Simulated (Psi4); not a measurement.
# C2H2BN (SMILES B[C]C#N): UB2PLYP/def2-SVPD (density fitting for correlation)

Aim: the energy change on altering one bond length of C2H2BN at UB2PLYP/def2-SVPD (density fitting for correlation), from 2 runs. 

The results are computed with Psi4 1.11.

1 further run of the same task is left out (set aside as unsound or not needed).

**1. The molecule**

C2H2BN: 6 atoms, total charge 0, spin state triplet. As SMILES, `B[C]C#N`. The coordinates come from a GFN2-xTB relaxation.

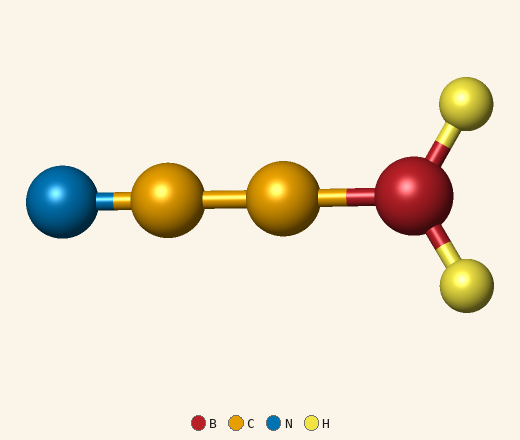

The structure, seen from a chosen angle (boron red, carbon amber, nitrogen blue, hydrogen yellow).

**2. A single-point energy at UB2PLYP/def2-SVPD (density fitting for correlation)**

File job.dat:

```
memory 1.6 GB

molecule geom {
  0 3
  B     -0.573930     0.997560    -0.188130
  C      0.149480    -0.256980     0.044000
  C      0.788000    -1.365760     0.256030
  N      1.370220    -2.382130     0.449290
  H     -0.992760     1.252310    -1.252840
  H     -0.741000     1.755000     0.691650
  symmetry c1
}

set globals {
  basis                def2-SVPD
  reference            uks
  puream               true
  e_convergence        1e-09
  d_convergence        1e-08
  scf_type             pk
  dft_radial_points    99
  dft_spherical_points 590
  num_frozen_docc      4
  maxiter              200
}

result, w = energy("b2plyp", return_wfn=True)
```

Run with:

```
$ psi4 job.dat job.out -n 1
```

job.out:

```text
Psi4 1.11 release

   => Loading Basis Set <=

    Name: DEF2-SVPD
    Role: ORBITAL
    Keyword: BASIS

         ---------------------------------------------------------
                                   SCF
                              UKS Reference
                        1 Threads,   1525 MiB Core
         ---------------------------------------------------------

  ==> Geometry <==

    Molecular point group: c1
    Full point group: C1

    Geometry (in Angstrom), charge = 0, multiplicity = 3:

       Center              X                  Y                   Z               Mass
    ------------   -----------------  -----------------  -----------------  -----------------
         B           -1.012339144143     1.758254429317    -0.330307529751    11.009305360000
         C           -0.288929144143     0.503714429317    -0.098177529751    12.000000000000
         C            0.349590855857    -0.605065570683     0.113852470249    12.000000000000
         N            0.931810855857    -1.621435570683     0.307112470249    14.003074004430
         H           -1.431169144143     2.013004429317    -1.395017529751     1.007825032230
         H           -1.179409144143     2.515694429317     0.549472470249     1.007825032230

  Running in c1 symmetry.

  Rotational constants: A =      8.16420  B =      0.13918  C =      0.13685 [cm^-1]
  Rotational constants: A = 244756.45530  B =   4172.56990  C =   4102.63543 [MHz]
  Nuclear repulsion =   74.560409549637555

  Charge       = 0
  Multiplicity = 3
  Electrons    = 26
  Nalpha       = 14
  Nbeta        = 12

  ==> Algorithm <==

  SCF Algorithm Type is PK.
  DIIS enabled.
  MOM disabled.
  Fractional occupation disabled.
  Guess Type is SAD.
  Energy threshold   = 1.00e-09
  Density threshold  = 1.00e-08
  Integral threshold = 1.00e-12

  ==> Primary Basis <==

  Basis Set: DEF2-SVPD
    Blend: DEF2-SVPD
    Number of shells: 40
    Number of basis functions: 96
    Number of Cartesian functions: 104
    Spherical Harmonics?: true
    Max angular momentum: 2

  ==> DFT Potential <==

   => LibXC <=

    Version 7.1.2

   => Composite Functional: B2PLYP <=

    B2PLYP Double Hybrid Exchange-Correlation Functional

    Deriv               =              1
    GGA                 =           TRUE
    Meta                =          FALSE

    Exchange Hybrid     =           TRUE
    MP2 Hybrid          =           TRUE

   => Exchange Functionals <=

    0.4700     XC_GGA_X_B88

   => Exact (HF) Exchange <=

    0.5300               HF

   => Correlation Functionals <=

    0.7300     XC_GGA_C_LYP

   => MP2 Correlation <=

    0.2700       MP2

   => LibXC Density Thresholds  <==

    XC_GGA_C_LYP:  1.00E-14
    XC_GGA_X_B88:  1.00E-15

   => Molecular Quadrature <=

    Radial Scheme          =       TREUTLER
    Pruning Scheme         =           NONE
    Nuclear Scheme         =       TREUTLER

    Blocking Scheme        =         OCTREE
    BS radius alpha        =              1
    Pruning alpha          =              1
    Radial Points          =             99
    Spherical Points       =            590
    Total Points           =         338503
    Total Blocks           =           2477
    Max Points             =            256
    Max Functions          =             95
    Weights Tolerance      =       1.00E-15

  ==> Integral Setup <==

  Using in-core PK algorithm.
   Calculation information:
      Number of atoms:                   6
      Number of AO shells:              40
      Number of primitives:             68
      Number of atomic orbitals:       104
      Number of basis functions:        96

      Integral cutoff                 1.00e-12
      Number of threads:                 1

  Performing in-core PK
  Using 21682992 doubles for integral storage.
  We computed 321944 shell quartets total.
  Whereas there are 336610 unique shell quartets.

  ==> DiskJK: Disk-Based J/K Matrices <==

    J tasked:                  Yes
    K tasked:                  Yes
    wK tasked:                  No
    Memory [MiB]:              648
    Schwarz Cutoff:          1E-12

  Cached 50.0% of DFT collocation blocks in 0.407 [GiB].

  Minimum eigenvalue in the overlap matrix is 4.6582721998E-05.
  Reciprocal condition number of the overlap matrix is 6.2052309229E-06.
    Using symmetric orthogonalization.

  ==> Pre-Iterations <==

  SCF Guess: Superposition of Atomic Densities via on-the-fly atomic UHF (no occupation information).

   -------------------------
    Irrep   Nso     Nmo
   -------------------------
     A         96      96
   -------------------------
    Total      96      96
   -------------------------

  ==> Iterations <==

                        Total Energy        Delta E     RMS |[F,P]|

   @UKS iter SAD:  -155.44878882384916   -1.55449e+02   0.00000e+00
   @UKS iter   1:  -156.37137200694247   -9.22583e-01   3.17488e-03 DIIS/ADIIS
   @UKS iter   2:  -156.41681898333337   -4.54470e-02   2.33281e-03 DIIS/ADIIS
   @UKS iter   3:  -156.43814863640719   -2.13297e-02   1.09219e-03 DIIS/ADIIS
   @UKS iter   4:  -156.44447405602784   -6.32542e-03   3.96343e-04 DIIS/ADIIS
   @UKS iter   5:  -156.44670971636506   -2.23566e-03   1.76958e-04 DIIS/ADIIS
   @UKS iter   6:  -156.44736166055290   -6.51944e-04   8.46591e-05 DIIS
   @UKS iter   7:  -156.44751398566535   -1.52325e-04   3.76889e-05 DIIS
   @UKS iter   8:  -156.44754449702307   -3.05114e-05   1.85298e-05 DIIS
   @UKS iter   9:  -156.44755367328938   -9.17627e-06   5.68733e-06 DIIS
   @UKS iter  10:  -156.44755476665858   -1.09337e-06   1.38636e-06 DIIS
   @UKS iter  11:  -156.44755482595818   -5.92996e-08   4.04263e-07 DIIS
   @UKS iter  12:  -156.44755483119064   -5.23247e-09   1.34103e-07 DIIS
   @UKS iter  13:  -156.44755483196414   -7.73497e-10   5.72990e-08 DIIS
   @UKS iter  14:  -156.44755483211679   -1.52653e-10   2.27580e-08 DIIS
   @UKS iter  15:  -156.44755483213865   -2.18563e-11   7.09654e-09 DIIS
  Energy and wave function converged.

  ==> Post-Iterations <==

   Electrons on quadrature grid:
      Nalpha   =   13.9999999395 ; deviation = -6.050e-08
      Nbeta    =   11.9999999674 ; deviation = -3.261e-08
      Ntotal   =   25.9999999069 ; deviation = -9.311e-08

   @Spin Contamination Metric:   1.218270528E-01
   @S^2 Expected:                2.000000000E+00
   @S^2 Observed:                2.121827053E+00
   @S   Expected:                1.000000000E+00
   @S   Observed:                1.000000000E+00

    Orbital Energies [Eh]
    ---------------------

    Alpha Occupied:

       1A    -14.910135     2A    -10.703392     3A    -10.692417
       4A     -7.154858     5A     -1.083977     6A     -0.906458
       7A     -0.688488     8A     -0.519061     9A     -0.512311
      10A     -0.499783    11A     -0.497386    12A     -0.456150
      13A     -0.366701    14A     -0.323959

    Alpha Virtual:

      15A     -0.021907    16A      0.033278    17A      0.074736
      18A      0.113949    19A      0.123805    20A      0.132649
      21A      0.143999    22A      0.150391    23A      0.153349
      24A      0.173008    25A      0.176590    26A      0.201519
      27A      0.251068    28A      0.271153    29A      0.281671
      30A      0.288615    31A      0.291425    32A      0.297916
      33A      0.300031    34A      0.326999    35A      0.342277
      36A      0.361159    37A      0.370506    38A      0.376162
      39A      0.387705    40A      0.395319    41A      0.403864
      42A      0.407599    43A      0.421865    44A      0.525889
      45A      0.531359    46A      0.543168    47A      0.565420
      48A      0.585753    49A      0.601827    50A      0.635925
      51A      0.643300    52A      0.673009    53A      0.673295
      54A      0.722203    55A      0.766169    56A      0.792682
      57A      0.804526    58A      0.953843    59A      1.026676
      60A      1.045283    61A      1.057912    62A      1.095502
      63A      1.100385    64A      1.159771    65A      1.229656
      66A      1.252050    67A      1.256716    68A      1.288576
      69A      1.312889    70A      1.362159    71A      1.434121
      72A      1.552968    73A      1.583372    74A      1.647015
      75A      1.677900    76A      1.720703    77A      1.755812
      78A      1.779623    79A      1.789578    80A      1.952373
      81A      1.970514    82A      1.976739    83A      2.008150
      84A      2.120623    85A      2.356884    86A      2.384700
      87A      2.431469    88A      2.507382    89A      2.511957
      90A      2.742554    91A      2.806950    92A      2.841540
      93A      3.227861    94A      3.303035    95A      3.345989
      96A      3.904035

    Beta Occupied:

       1A    -14.884054     2A    -10.704711     3A    -10.678188
       4A     -7.155327     5A     -1.037999     6A     -0.837982
       7A     -0.666891     8A     -0.495828     9A     -0.462324
      10A     -0.460400    11A     -0.436017    12A     -0.418962

    Beta Virtual:

      13A     -0.117792    14A     -0.061704    15A      0.019877
      16A      0.034385    17A      0.076472    18A      0.124898
      19A      0.134342    20A      0.137027    21A      0.145886
      22A      0.153173    23A      0.163951    24A      0.207889
      25A      0.209617    26A      0.211067    27A      0.254133
      28A      0.275367    29A      0.282845    30A      0.298708
      31A      0.300644    32A      0.303135    33A      0.315347
      34A      0.347635    35A      0.349298    36A      0.367144
      37A      0.378695    38A      0.385520    39A      0.390738
      40A      0.406471    41A      0.408644    42A      0.418676
      43A      0.440238    44A      0.535790    45A      0.539330
      46A      0.546929    47A      0.570669    48A      0.592086
      49A      0.604870    50A      0.648011    51A      0.655183
      52A      0.681162    53A      0.685583    54A      0.726697
      55A      0.777177    56A      0.826759    57A      0.836038
      58A      0.969627    59A      1.032757    60A      1.052645
      61A      1.060466    62A      1.106021    63A      1.114151
      64A      1.172916    65A      1.233971    66A      1.258908
      67A      1.275054    68A      1.304145    69A      1.360166
      70A      1.406273    71A      1.440749    72A      1.569328
      73A      1.603633    74A      1.663480    75A      1.692605
      76A      1.737887    77A      1.771750    78A      1.784950
      79A      1.798487    80A      1.960378    81A      1.989282
      82A      1.999678    83A      2.065290    84A      2.151476
      85A      2.365052    86A      2.424487    87A      2.461166
      88A      2.585150    89A      2.589316    90A      2.759038
      91A      2.818077    92A      2.855665    93A      3.251610
      94A      3.327218    95A      3.371774    96A      3.911568

    Final Occupation by Irrep:
              A
    DOCC [    12 ]
    SOCC [     2 ]
    NA   [    14 ]
    NB   [    12 ]

  @UKS Final Energy:  -156.44755483213865

   => Energetics <=

    Nuclear Repulsion Energy =             74.5604095496375550
    One-Electron Energy =                -356.7277446068344489
    Two-Electron Energy =                 136.4561166977802884
    DFT Exchange-Correlation Energy =     -10.7363364727220283
    Empirical Dispersion Energy =           0.0000000000000000
    VV10 Nonlocal Energy =                  0.0000000000000000
    Total Energy =                       -156.4475548321386498

  UHF NO Occupations:
  HONO-2 :   12  A 1.9698145
  HONO-1 :   13  A 1.0000000
  HONO-0 :   14  A 1.0000000
  LUNO+0 :   15  A 0.0301855
  LUNO+1 :   16  A 0.0269456
  LUNO+2 :   17  A 0.0026382
  LUNO+3 :   18  A 0.0009702

Computation Completed

Properties will be evaluated at   0.000000,   0.000000,   0.000000 [a0]

Properties computed using the SCF density matrix

 Multipole Moments:

 ------------------------------------------------------------------------------------
     Multipole            Electronic (a.u.)      Nuclear  (a.u.)        Total (a.u.)
 ------------------------------------------------------------------------------------

 L = 1.  Multiply by 2.5417464519 to convert [e a0] to [Debye]
 Dipole X            :          1.0173763           -1.4846213           -0.4672450
 Dipole Y            :         -1.7581350            2.5734577            0.8153227
 Dipole Z            :          0.3236126           -0.4785652           -0.1549525
 Magnitude           :                                                    0.9524071

 ------------------------------------------------------------------------------------

	total time  =         38 seconds =       0.63 minutes

   => Loading Basis Set <=

    Name: (DEF2-SVPD AUX)
    Role: RIFIT
    Keyword: DF_BASIS_MP2

	 --------------------------------------------------------
	                          DF-MP2
	      2nd-Order Density-Fitted Moller-Plesset Theory
	              UMP2 Wavefunction,   1 Threads

	 --------------------------------------------------------

	 --------------------------------------------------------
	                 NBF =    96, NAUX =   302
	 --------------------------------------------------------
	   CLASS    FOCC     OCC    AOCC    AVIR     VIR    FVIR
	   ALPHA       4      14      10      82      82       0
	    BETA       4      12       8      84      84       0
	 --------------------------------------------------------

	-----------------------------------------------------------
	 ==================> DF-MP2 Energies <====================
	-----------------------------------------------------------
	 Reference Energy          =    -156.4475548321386498 [Eh]
	 Singles Energy            =      -0.0000000000000000 [Eh]
	 Same-Spin Energy          =      -0.1454496755327004 [Eh]
	 Opposite-Spin Energy      =      -0.4083653212961506 [Eh]
	 Correlation Energy        =      -0.5538149968288510 [Eh]
	 Total Energy              =    -157.0013698289675119 [Eh]
	-----------------------------------------------------------
	 ================> DF-SCS-MP2 Energies <==================
	-----------------------------------------------------------
	 SCS Same-Spin Scale       =       0.3333333333333333 [-]
	 SCS Opposite-Spin Scale   =       1.2000000000000000 [-]
	 SCS Same-Spin Energy      =      -0.0484832251775668 [Eh]
	 SCS Opposite-Spin Energy  =      -0.4900383855553807 [Eh]
	 SCS Correlation Energy    =      -0.5385216107329476 [Eh]
	 SCS Total Energy          =    -156.9860764428715925 [Eh]
	-----------------------------------------------------------

    B2PLYP Energy Summary
    ---------------------
    DFT Reference Energy                  =  -156.4475548321386498
    Scaled MP2 Correlation                =    -0.1495300491437898
    @Final double-hybrid DFT total energy =  -156.5970848812824272

	total time  =          0 seconds =       0.00 minutes

    Psi4 run time: 0:00:38.13
```

It took 41 s on 1 thread of Intel Xeon Platinum 8375C at 2.90GHz (Ice Lake), shared host; peak memory 0.8 GiB.

[end of part 1 of 2]
